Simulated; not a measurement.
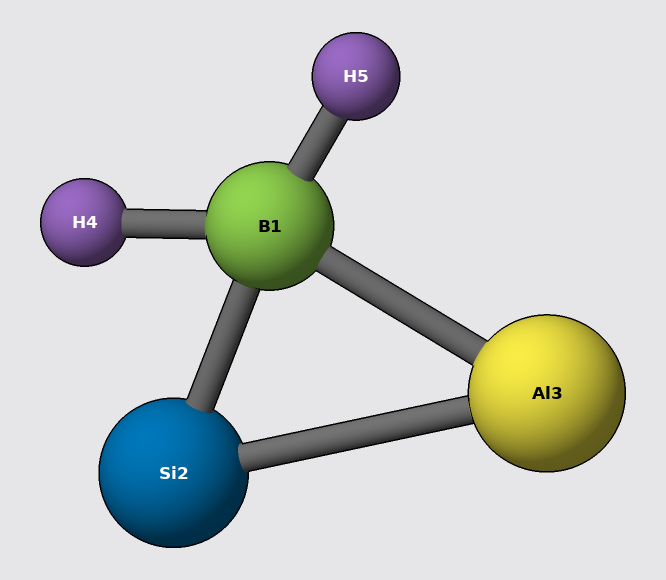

The questions are on Mulliken charges. Computed geometry: PBE-D4/def2-SVP optimisation. No frequency run is at hand to confirm it as a minimum. Properties computed with RKS PBE-D4/def2-SVP.

Give the Mulliken charges atom by atom.

| atom | value (e) |
| --- | --- |
| B1 | −0.20 |
| Si2 | −0.07 |
| Al3 | 0.21 |
| H4 | 0.03 |
| H5 | 0.03 |

Mulliken values depend strongly on the basis set and can even reverse the polarity of a bond.

Time and hardware: the run behind this (5 atoms in its input) took 8 s of wall time on 2 threads of Arm Neoverse V1. The host was shared, so the time is rough. The program was a development build.
